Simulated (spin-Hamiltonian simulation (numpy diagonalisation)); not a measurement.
# EPR spectrum of Cu²⁺

A spin Hamiltonian for Cu²⁺ in a compressed octahedron, solved numerically at 9.3 GHz and averaged over a powder, gives this EPR spectrum. It is a simulation with set parameters, not a fit to a sample.

Parameters: spin S = 1/2; g = 2.2454, 2.3252 and 2.0218 along x, y and z; A⊥(⁶³Cu) = −166 MHz and A∥(⁶³Cu) = 225 MHz; three neighbouring F atoms with an isotropic coupling of 97.2 MHz and a dipolar one of 9.90 MHz to ¹⁹F; line width 1.5 mT from peak to peak.

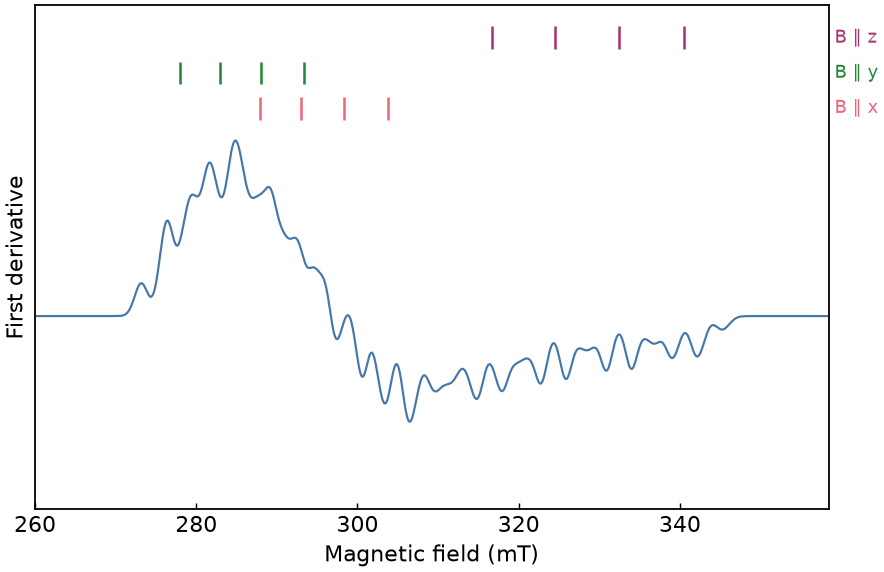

The marks above the curve show where single crystallites absorb with the field along the named axis, the nucleus included, without the splitting by neighbouring nuclei.

**How do the four marks for a field along z give the size of the hyperfine constant?** They run from 316.6 to 340.5 mT, 7.95 mT a step on average. With g = 2.022, |A| = g μ_B ΔB / h = 225 MHz.
